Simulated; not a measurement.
# Layer-resolved density of states of Y/Au(100)

The density of states of Y/Au(100), projected onto the atoms of each layer (PBE, 5 × 5 k-points in the plane). Symbols along the top name the layers, the dashed line is the Fermi level. The brightest or darkest 1 % of values share one colour.

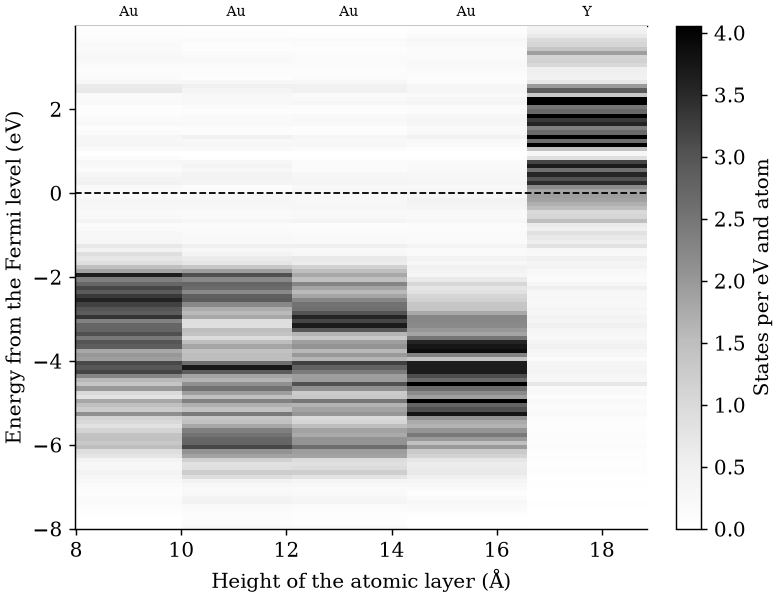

Within 1 eV of the Fermi level the Y layer at 17.7 Å has the most states, 1.86 per eV and atom, and the Au layer at 13.2 Å the fewest, 0.23. There is one Y atom to 16.6 Å² of surface. Y sits on the upper face alone, at bridge sites; whether it would rather sit elsewhere isn't told here. The lower face is bare. Spin–orbit coupling is left out.

Unless a measurement is named, the values are calculated.

Run time: 7.9 min on 4 threads of Arm Neoverse V1, shared host (relaxation of atoms and DOS, PBE, YAu8, 18 atoms, k-mesh 5×5×1, cutoff 420 eV).
